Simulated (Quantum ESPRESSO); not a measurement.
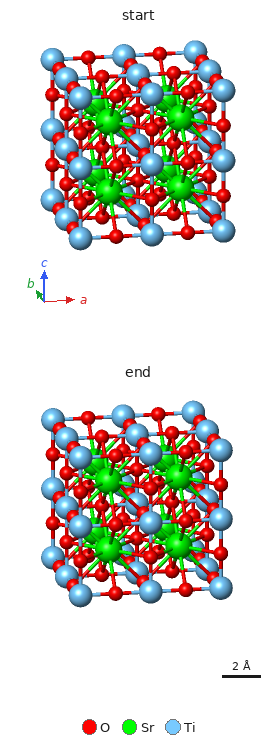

The structure of crystalline SrTiO$_{3}$ (a generated structure, set up in Pm-3m) before (top) and after (bottom) a relaxation, at one scale.

A ball-and-stick model of the cell of the calculation, repeated 2 × 2 × 2 with one cell outlined, seen slightly off an axis.

The run lets cell and atoms move.

Theory: Kohn-Sham DFT of a periodic cell, LDA, PseudoDojo 0.4.1 SR LDA standard (Quantum ESPRESSO 7.5).

Input file:
```
&CONTROL
  calculation = 'vc-relax'
  prefix = 'pwscf'
  outdir = './tmp'
  pseudo_dir = './pseudo'
  tprnfor = .true.
  tstress = .true.
  disk_io = 'low'
  nstep = 40
  forc_conv_thr = 0.0004
  etot_conv_thr = 1d-05
/
&SYSTEM
  ibrav = 0
  nat = 5
  ntyp = 3
  ecutwfc = 84
  nbnd = 28
  occupations = 'fixed'
/
&ELECTRONS
  conv_thr = 1d-09
  electron_maxstep = 120
  mixing_beta = 0.5
/
&IONS
  ion_dynamics = 'bfgs'
/
&CELL
  cell_dynamics = 'bfgs'
  press = 30
  press_conv_thr = 0.3
/
ATOMIC_SPECIES
O     15.9990 O.upf
Sr    87.6200 Sr.upf
Ti    47.8670 Ti.upf
CELL_PARAMETERS angstrom
   3.9050000000    0.0000000000    0.0000000000
   0.0000000000    3.9050000000    0.0000000000
   0.0000000000    0.0000000000    3.9050000000
ATOMIC_POSITIONS crystal
O      0.5000000000    0.0000000000    0.0000000000
O      0.0000000000    0.5000000000    0.0000000000
O      0.0000000000    0.0000000000    0.5000000000
Sr     0.5000000000    0.5000000000    0.5000000000
Ti     0.0000000000    0.0000000000    0.0000000000
K_POINTS automatic
9 9 9 0 0 0
```

Launched with:
```bash
OMP_NUM_THREADS=1 pw.x -in pw.in > pw.out
```

Summarise the run.

The energy falls by 10.2 meV per atom in 2 geometry steps. With the target pressure of 3 GPa, the enthalpy E + pV changes by −22.2 meV per atom. All forces vanish by symmetry, so only the cell relaxes. The pressure goes from −7.60 to 3.02 GPa. The atoms keep their places relative to the cell (all moves are under 0.005 Å). Cell: a = b = c 3.905 → 3.834 Å (−1.8 %). Volume −5.4 %. Some distances before and after: Sr–Ti 3.382 → 3.320 Å, O–Sr 2.761 → 2.711 Å, O–Ti 1.952 → 1.917 Å. The space group stays Pm-3m (No. 221). The run took 10 min on 1 thread of AMD EPYC 7571, on a shared host, peak memory 0.15 GiB.
